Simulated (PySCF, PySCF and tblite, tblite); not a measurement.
**C6H9N: a scan of ring puckering**

Aim: follow energy and NMR parameters of C6H9N (`CC1(C#N)CCC1`) along ring puckering.

Programs: PySCF 2.14.0 with density-fitted response routines of our own, and tblite 0.8.0. All values are computed, except where a source is named. Atoms count from 0 throughout.

## 1. The starting structure

16 atoms, charge 0, multiplicity 1; geometry from: force field or distance geometry start.

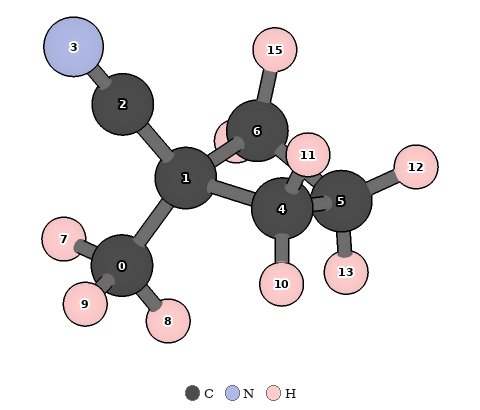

The starting geometry (carbon dark grey, nitrogen light blue, hydrogen pink), atoms numbered.

## 2. GFN2-xTB relaxation, start minimum

What the job is given:

```
{"job": {"xc": "GFN2-xTB", "basis": "xTB", "kind": "relax"}, "charge": 0, "multiplicity": 1}
C      1.481700     0.166900    -0.800800
C      0.338900     0.406400     0.193400
C      0.688700     1.464800     1.135000
N      0.946400     2.327500     1.864600
C     -1.072100     0.534000    -0.431700
C     -1.272200    -0.976300    -0.214100
C     -0.187500    -0.892300     0.882000
H      2.407600    -0.107100    -0.285300
H      1.238100    -0.635500    -1.505300
H      1.665800     1.072900    -1.382900
H     -1.103700     0.854600    -1.486500
H     -1.783200     1.147100     0.132300
H     -2.267400    -1.276600     0.135000
H     -0.977400    -1.594700    -1.072400
H      0.499300    -1.734500     0.923700
H     -0.610500    -0.748200     1.901500
```

Started as:

```
OMP_NUM_THREADS=1 python ens_run.py task.json out
```

This one command runs the whole study; its stages follow in the order run.

The log of the run:

```text
step      E/eV     max force
  0    -552.53273    1.864
  1    -552.52570    4.755
  2    -552.59743    0.630
  3    -552.61325    0.422
  4    -552.62477    0.254
  5    -552.63236    0.199
  6    -552.63553    0.167
  7    -552.63906    0.126
  8    -552.64074    0.094
  9    -552.64193    0.085
 10    -552.64275    0.081
 11    -552.64358    0.070
 12    -552.64447    0.073
 13    -552.64560    0.105
 14    -552.64707    0.130
 15    -552.64905    0.129
 16    -552.65157    0.153
 17    -552.65436    0.147
 18    -552.65696    0.127
 19    -552.65913    0.113
 20    -552.66088    0.103
 21    -552.66252    0.091
 22    -552.66384    0.068
 23    -552.66458    0.060
 24    -552.66515    0.068
 25    -552.66609    0.079
 26    -552.66750    0.110
 27    -552.66927    0.109
 28    -552.67098    0.093
 29    -552.67256    0.118
 30    -552.67407    0.112
 31    -552.67536    0.076
 32    -552.67620    0.056
 33    -552.67662    0.051
 34    -552.67681    0.060
 35    -552.67709    0.043
 36    -552.67728    0.037
 37    -552.67743    0.025
 38    -552.67749    0.023
 39    -552.67756    0.018
 40    -552.67759    0.013
 41    -552.67762    0.011
 42    -552.67764    0.010
 43    -552.67766    0.011
 44    -552.67767    0.010
 45    -552.67768    0.008
 46    -552.67769    0.009
 47    -552.67770    0.006
 48    -552.67771    0.005
 49    -552.67771    0.005
 50    -552.67771    0.004
 51    -552.67771    0.003
 52    -552.67772    0.004
 53    -552.67772    0.003
 54    -552.67772    0.003
 55    -552.67772    0.004
 56    -552.67772    0.004
 57    -552.67773    0.002
```

The energy fell by 0.145 eV, and the atoms moved 0.28 Å (root mean square).

## 3. Relaxed scan, ring puckering

What the job is given:

```
{"job": {"xc": "GFN2-xTB", "basis": "xTB", "coordinate": [["t", [1, 4, 5, 6], 1]], "kind": "drive"}, "charge": 0, "multiplicity": 1}
C      1.547404     0.257200    -0.755069
C      0.338779     0.367394     0.168273
C      0.553834     1.404440     1.142099
N      0.704097     2.224337     1.925903
C     -1.024711     0.477938    -0.560491
C     -1.404142    -0.923924    -0.061438
C     -0.126622    -0.974316     0.789158
H      2.442022     0.016975    -0.182875
H      1.380164    -0.527152    -1.490059
H      1.713052     1.197967    -1.277528
H     -0.941715     0.587995    -1.639735
H     -1.659315     1.272195    -0.171398
H     -2.332869    -0.974722     0.501905
H     -1.431504    -1.673319    -0.849677
H      0.540965    -1.809615     0.588529
H     -0.307038    -0.914447     1.860991
```

The log of the run:

```text
point  coordinate     E/eV
  0      8.000     -552.67747
  1     15.500     -552.66581
  2     22.400     -552.61576
  3     28.600     -552.50144
  4     34.200     -552.30736
```

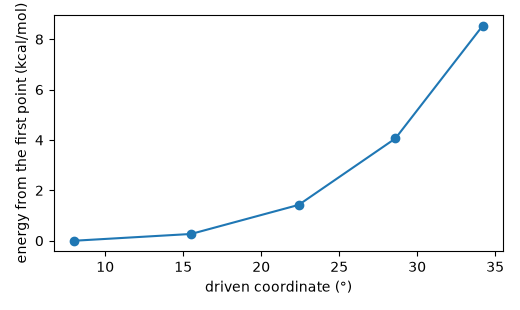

Energy along the scan.

## 4. Relaxed scan, ring puckering

job is that of step 3.

The log of the run:

```text
point  coordinate     E/eV
  0      0.000     -552.67696
  1     -8.000     -552.67626
  2    -15.600     -552.66534
  3    -22.600     -552.62052
  4    -28.900     -552.51654
  5    -34.600     -552.33684
```

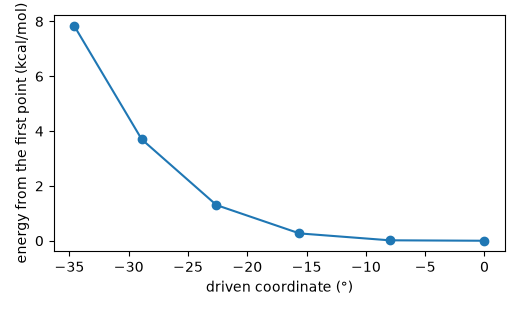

Energy along the scan.

## 5. Shieldings, coordinate held at -34.6: revPBE/STO-3G

What the job is given:

```
{"job": {"kind": "nmr", "xc": "revPBE", "basis": "STO-3G", "every": 1, "pop": false}, "charge": 0, "multiplicity": 1}
C      1.684408     0.492169    -0.611403
C      0.334900     0.299597     0.073039
C      0.209811     1.220537     1.165883
N      0.144703     1.966109     2.031052
C     -0.931784     0.226662    -0.804457
C     -1.515309    -0.643079     0.315048
C     -0.090011    -1.170726     0.486733
H      2.497471     0.330706     0.094153
H      1.790556    -0.213249    -1.432654
H      1.767798     1.502685    -1.008172
H     -0.749772    -0.335096    -1.714533
H     -1.433101     1.167035    -1.039418
H     -1.842501    -0.052807     1.164958
H     -2.288915    -1.363273     0.043816
H      0.194239    -1.881331    -0.280184
H      0.219745    -1.521884     1.470410
```

The log of the run:

```text
coarse grid: 13160 points
cycle   1  E = -285.1166055595  dE =  8.562e-01  |g| = 4.874e-01  |ddm| = 5.263e+00
cycle   2  E = -284.6550564140  dE =  4.615e-01  |g| = 1.354e+00  |ddm| = 1.919e+00
cycle   3  E = -285.1788653619  dE = -5.238e-01  |g| = 1.242e-01  |ddm| = 1.488e+00
cycle   4  E = -285.1831138061  dE = -4.248e-03  |g| = 2.132e-02  |ddm| = 1.501e-01
cycle   5  E = -285.1832131029  dE = -9.930e-05  |g| = 9.825e-03  |ddm| = 3.118e-02
cycle   6  E = -285.1832407576  dE = -2.765e-05  |g| = 2.913e-03  |ddm| = 1.260e-02
cycle   7  E = -285.1832430811  dE = -2.324e-06  |g| = 6.061e-04  |ddm| = 3.449e-03
final grid: 126592 points
cycle   8  E = -285.1562154310  dE = -6.837e-06  |g| = 7.100e-03  |ddm| = 2.107e-02
cycle   9  E = -285.1561742522  dE =  4.118e-05  |g| = 1.458e-02  |ddm| = 2.212e-02
cycle  10  E = -285.1562231692  dE = -4.892e-05  |g| = 5.185e-03  |ddm| = 1.710e-02
cycle  11  E = -285.1562303726  dE = -7.203e-06  |g| = 1.461e-04  |ddm| = 5.441e-03
cycle  12  E = -285.1562303811  dE = -8.572e-09  |g| = 2.984e-05  |ddm| = 2.881e-04
cycle  13  E = -285.1562303814  dE = -2.741e-10  |g| = 1.008e-05  |ddm| = 5.172e-05
converged SCF energy = -285.1562303814

GIAO shielding tensors (ppm)
atom      isotropic    diamagn.    paramagn.     s11        s22        s33       span
  0 C      207.709     243.856     -36.147    193.961    202.132    227.034     33.073
  1 C      193.207     245.392     -52.185    182.898    191.838    204.886     21.988
  2 C      143.818     267.839    -124.020     68.373     72.222    290.860    222.487
  3 N       77.301     321.680    -244.379    -40.032    -38.396    310.330    350.363
  4 C      196.479     248.642     -52.163    182.975    196.552    209.910     26.935
  5 C      200.730     249.126     -48.396    187.279    206.862    208.049     20.769
  6 C      193.505     249.054     -55.549    178.966    192.608    208.940     29.974
  7 H       31.577      29.917       1.660     26.717     28.856     39.159     12.442
  8 H       32.007      30.976       1.032     26.350     30.027     39.645     13.295
  9 H       31.595      29.886       1.709     26.767     28.817     39.202     12.435
 10 H       31.409      32.874      -1.465     27.622     28.632     37.973     10.351
 11 H       31.188      31.377      -0.189     26.631     27.709     39.223     12.593
 12 H       30.980      32.348      -1.368     25.857     30.482     36.602     10.745
 13 H       31.576      30.326       1.249     26.439     27.289     40.999     14.560
 14 H       31.347      32.917      -1.570     27.590     28.669     37.782     10.192
 15 H       31.080      31.434      -0.354     26.597     27.738     38.905     12.307
```

Run time: 12 s. Hardware: 1 thread of Arm Neoverse V1, shared host; peak memory 0.35 GiB.

In short: HOMO -5.77 eV, LUMO 2.83 eV; dipole 3.12 D.

The input is unsound on purpose (minimal basis), so these values are not to be used.

## 6. Shieldings, coordinate held at -8: revPBE/STO-3G

What the job is given:

```
{"job": {"kind": "nmr", "xc": "revPBE", "basis": "STO-3G", "every": 1, "pop": false}, "charge": 0, "multiplicity": 1}
C      1.621262     0.345849    -0.709260
C      0.345157     0.332407     0.124447
C      0.427638     1.338025     1.151661
N      0.485028     2.134559     1.970771
C     -0.990541     0.409882    -0.657577
C     -1.487823    -0.843492     0.077410
C     -0.094300    -1.041186     0.691397
H      2.485886     0.140397    -0.080107
H      1.566617    -0.412870    -1.487351
H      1.755785     1.319543    -1.177757
H     -0.848416     0.265889    -1.726857
H     -1.571490     1.315993    -0.494934
H     -2.252471    -0.626305     0.819810
H     -1.835047    -1.652276    -0.561852
H      0.467202    -1.864092     0.253854
H     -0.062293    -1.126835     1.775964
```

The log of the run:

```text
coarse grid: 13160 points
cycle   1  E = -285.1315032478  dE =  8.176e-01  |g| = 4.873e-01  |ddm| = 5.264e+00
cycle   2  E = -284.6707476906  dE =  4.608e-01  |g| = 1.354e+00  |ddm| = 1.917e+00
cycle   3  E = -285.1936739619  dE = -5.229e-01  |g| = 1.254e-01  |ddm| = 1.485e+00
cycle   4  E = -285.1980324650  dE = -4.359e-03  |g| = 2.063e-02  |ddm| = 1.521e-01
cycle   5  E = -285.1981296449  dE = -9.718e-05  |g| = 9.090e-03  |ddm| = 3.064e-02
cycle   6  E = -285.1981531039  dE = -2.346e-05  |g| = 2.681e-03  |ddm| = 1.156e-02
cycle   7  E = -285.1981551104  dE = -2.006e-06  |g| = 5.426e-04  |ddm| = 3.243e-03
final grid: 126592 points
cycle   8  E = -285.1709015182  dE = -7.935e-06  |g| = 6.644e-03  |ddm| = 2.056e-02
cycle   9  E = -285.1708716829  dE =  2.984e-05  |g| = 1.272e-02  |ddm| = 2.015e-02
cycle  10  E = -285.1709077518  dE = -3.607e-05  |g| = 5.105e-03  |ddm| = 1.540e-02
cycle  11  E = -285.1709146882  dE = -6.936e-06  |g| = 1.394e-04  |ddm| = 5.258e-03
cycle  12  E = -285.1709146961  dE = -7.858e-09  |g| = 2.052e-05  |ddm| = 2.701e-04
cycle  13  E = -285.1709146962  dE = -1.334e-10  |g| = 8.184e-06  |ddm| = 3.916e-05
converged SCF energy = -285.1709146962

GIAO shielding tensors (ppm)
atom      isotropic    diamagn.    paramagn.     s11        s22        s33       span
  0 C      206.765     244.124     -37.359    194.752    199.932    225.612     30.859
  1 C      198.340     244.126     -45.787    193.361    199.185    202.472      9.111
  2 C      144.195     267.283    -123.089     69.253     70.564    292.767    223.514
  3 N       78.354     321.481    -243.127    -33.215    -32.756    301.034    334.249
  4 C      197.471     247.521     -50.050    185.755    187.873    218.785     33.030
  5 C      204.725     247.547     -42.822    193.291    202.125    218.760     25.469
  6 C      197.500     247.515     -50.015    185.790    187.878    218.833     33.042
  7 H       31.593      29.996       1.598     26.814     28.793     39.173     12.359
  8 H       31.786      31.353       0.433     26.562     29.848     38.948     12.386
  9 H       31.594      29.991       1.602     26.816     28.792     39.173     12.357
 10 H       31.217      32.090      -0.873     27.024     28.822     37.804     10.780
 11 H       30.961      31.503      -0.542     26.928     28.189     37.765     10.836
 12 H       31.133      30.925       0.209     27.010     28.033     38.357     11.347
 13 H       31.519      30.615       0.905     26.949     27.697     39.911     12.962
 14 H       31.222      32.102      -0.880     27.029     28.825     37.812     10.783
 15 H       30.965      31.518      -0.553     26.930     28.194     37.771     10.840
```

Wall time 7 s (1 thread of Arm Neoverse V1, shared host); peak memory 0.37 GiB.

In short: HOMO -5.63 eV, LUMO 3.04 eV; dipole 3.20 D.

The input is unsound on purpose (minimal basis), so these values are not to be used.

## 7. Shieldings, coordinate held at 22.4: revPBE/STO-3G

What the job is given:

```
{"job": {"kind": "nmr", "xc": "revPBE", "basis": "STO-3G", "every": 1, "pop": false}, "charge": 0, "multiplicity": 1}
C      1.460554     0.162139    -0.802904
C      0.335271     0.396807     0.196284
C      0.684120     1.455608     1.106259
N      0.933222     2.292802     1.845634
C     -1.069098     0.530051    -0.442325
C     -1.259463    -0.974802    -0.215275
C     -0.191185    -0.896494     0.882003
H      2.377335    -0.109010    -0.281909
H      1.198062    -0.640210    -1.487656
H      1.646223     1.066773    -1.379718
H     -1.094158     0.892281    -1.469225
H     -1.737290     1.130428     0.171227
H     -2.251477    -1.300457     0.091754
H     -0.937777    -1.567600    -1.067662
H      0.518456    -1.718862     0.955204
H     -0.614540    -0.689108     1.862025
```

The log of the run:

```text
coarse grid: 13160 points
cycle   1  E = -285.1309106040  dE =  8.303e-01  |g| = 4.840e-01  |ddm| = 5.263e+00
cycle   2  E = -284.6730554210  dE =  4.579e-01  |g| = 1.350e+00  |ddm| = 1.905e+00
cycle   3  E = -285.1923688000  dE = -5.193e-01  |g| = 1.215e-01  |ddm| = 1.475e+00
cycle   4  E = -285.1964412907  dE = -4.072e-03  |g| = 2.094e-02  |ddm| = 1.486e-01
cycle   5  E = -285.1965447258  dE = -1.034e-04  |g| = 9.012e-03  |ddm| = 3.194e-02
cycle   6  E = -285.1965676742  dE = -2.295e-05  |g| = 2.775e-03  |ddm| = 1.149e-02
cycle   7  E = -285.1965698171  dE = -2.143e-06  |g| = 5.431e-04  |ddm| = 3.352e-03
final grid: 126592 points
cycle   8  E = -285.1690378944  dE = -6.757e-06  |g| = 7.177e-03  |ddm| = 2.118e-02
cycle   9  E = -285.1689980051  dE =  3.989e-05  |g| = 1.445e-02  |ddm| = 2.211e-02
cycle  10  E = -285.1690455042  dE = -4.750e-05  |g| = 5.295e-03  |ddm| = 1.701e-02
cycle  11  E = -285.1690530265  dE = -7.522e-06  |g| = 1.541e-04  |ddm| = 5.536e-03
cycle  12  E = -285.1690530363  dE = -9.841e-09  |g| = 1.668e-05  |ddm| = 2.973e-04
cycle  13  E = -285.1690530364  dE = -9.004e-11  |g| = 7.357e-06  |ddm| = 3.374e-05
converged SCF energy = -285.1690530364

GIAO shielding tensors (ppm)
atom      isotropic    diamagn.    paramagn.     s11        s22        s33       span
  0 C      208.468     244.550     -36.082    198.205    201.864    225.333     27.128
  1 C      198.049     244.414     -46.365    189.113    199.951    205.084     15.972
  2 C      144.876     266.713    -121.837     68.862     72.273    293.493    224.631
  3 N       78.611     321.125    -242.514    -35.801    -29.853    301.487    337.289
  4 C      197.383     247.919     -50.536    182.911    193.938    215.298     32.387
  5 C      203.376     248.146     -44.770    189.503    203.402    217.223     27.720
  6 C      196.901     248.001     -51.099    182.329    193.249    215.126     32.797
  7 H       31.566      30.316       1.250     26.838     28.588     39.272     12.434
  8 H       31.583      31.985      -0.402     25.832     30.559     38.358     12.526
  9 H       31.571      30.310       1.260     26.846     28.587     39.280     12.434
 10 H       31.467      31.563      -0.096     27.059     28.263     39.079     12.021
 11 H       30.748      31.906      -1.158     27.001     28.230     37.013     10.012
 12 H       31.596      30.352       1.244     26.766     27.562     40.461     13.695
 13 H       31.258      32.044      -0.786     26.308     29.385     38.082     11.774
 14 H       31.454      31.586      -0.132     27.065     28.269     39.029     11.964
 15 H       30.740      31.921      -1.181     27.009     28.233     36.979      9.970
```

Run time: 7.2 s. Hardware: 1 thread of Arm Neoverse V1, shared host; peak memory 0.37 GiB.

In short: HOMO -5.59 eV, LUMO 2.97 eV; dipole 3.24 D.

The input is unsound on purpose (minimal basis), so these values are not to be used.

## 8. Shieldings, coordinate held at -22.6: revPBE/STO-3G

What the job is given:

```
{"job": {"kind": "nmr", "xc": "revPBE", "basis": "STO-3G", "every": 1, "pop": false}, "charge": 0, "multiplicity": 1}
C      1.669424     0.427973    -0.656332
C      0.345437     0.299970     0.086287
C      0.294460     1.258864     1.157827
N      0.262830     2.024167     2.007274
C     -0.958560     0.316251    -0.746584
C     -1.523454    -0.734024     0.218389
C     -0.080693    -1.111561     0.576822
H      2.503266     0.250995     0.020612
H      1.715739    -0.298820    -1.464449
H      1.771944     1.426420    -1.077725
H     -0.788593    -0.085277    -1.743164
H     -1.485877     1.266326    -0.819585
H     -2.043326    -0.276142     1.057048
H     -2.146830    -1.515880    -0.211430
H      0.321257    -1.885343    -0.073137
H      0.131441    -1.356798     1.616158
```

The log of the run:

```text
coarse grid: 13160 points
cycle   1  E = -285.1294433790  dE =  8.348e-01  |g| = 4.880e-01  |ddm| = 5.262e+00
cycle   2  E = -284.6678221912  dE =  4.616e-01  |g| = 1.355e+00  |ddm| = 1.919e+00
cycle   3  E = -285.1918527558  dE = -5.240e-01  |g| = 1.251e-01  |ddm| = 1.487e+00
cycle   4  E = -285.1961810229  dE = -4.328e-03  |g| = 2.084e-02  |ddm| = 1.511e-01
cycle   5  E = -285.1962779907  dE = -9.697e-05  |g| = 9.280e-03  |ddm| = 3.019e-02
cycle   6  E = -285.1963024464  dE = -2.446e-05  |g| = 2.712e-03  |ddm| = 1.174e-02
cycle   7  E = -285.1963044775  dE = -2.031e-06  |g| = 5.631e-04  |ddm| = 3.239e-03
final grid: 126592 points
cycle   8  E = -285.1684721585  dE = -7.203e-06  |g| = 6.913e-03  |ddm| = 2.089e-02
cycle   9  E = -285.1684385506  dE =  3.361e-05  |g| = 1.342e-02  |ddm| = 2.109e-02
cycle  10  E = -285.1684790150  dE = -4.046e-05  |g| = 5.277e-03  |ddm| = 1.617e-02
cycle  11  E = -285.1684864261  dE = -7.411e-06  |g| = 1.374e-04  |ddm| = 5.439e-03
cycle  12  E = -285.1684864336  dE = -7.559e-09  |g| = 2.417e-05  |ddm| = 2.679e-04
cycle  13  E = -285.1684864338  dE = -1.841e-10  |g| = 8.731e-06  |ddm| = 4.372e-05
converged SCF energy = -285.1684864338

GIAO shielding tensors (ppm)
atom      isotropic    diamagn.    paramagn.     s11        s22        s33       span
  0 C      207.396     243.943     -36.546    193.605    202.012    226.573     32.968
  1 C      195.944     244.668     -48.724    188.301    198.056    201.475     13.174
  2 C      143.834     267.629    -123.795     69.022     70.998    291.483    222.461
  3 N       78.293     321.647    -243.353    -37.040    -34.571    306.492    343.532
  4 C      196.847     248.131     -51.283    184.208    190.961    215.372     31.164
  5 C      202.623     248.480     -45.858    189.900    204.246    213.721     23.821
  6 C      196.373     248.196     -51.823    183.616    190.324    215.178     31.562
  7 H       31.607      29.916       1.691     26.760     28.849     39.211     12.451
  8 H       31.957      31.106       0.851     26.499     29.966     39.406     12.907
  9 H       31.610      29.910       1.701     26.775     28.840     39.216     12.441
 10 H       31.209      32.450      -1.241     27.265     28.615     37.746     10.481
 11 H       31.125      31.447      -0.322     26.858     27.943     38.576     11.718
 12 H       30.970      31.676      -0.706     26.626     28.966     37.317     10.691
 13 H       31.606      30.416       1.190     26.746     27.477     40.595     13.849
 14 H       31.200      32.461      -1.260     27.272     28.610     37.719     10.447
 15 H       31.109      31.466      -0.357     26.854     27.952     38.521     11.667
```

It took 7 s on 1 thread of Arm Neoverse V1, shared host; peak memory 0.37 GiB.

Key values: HOMO -5.69 eV, LUMO 3.00 eV; dipole 3.16 D.

The input is unsound on purpose (minimal basis), so these values are not to be used.

(Continued in part 2 of 4.)
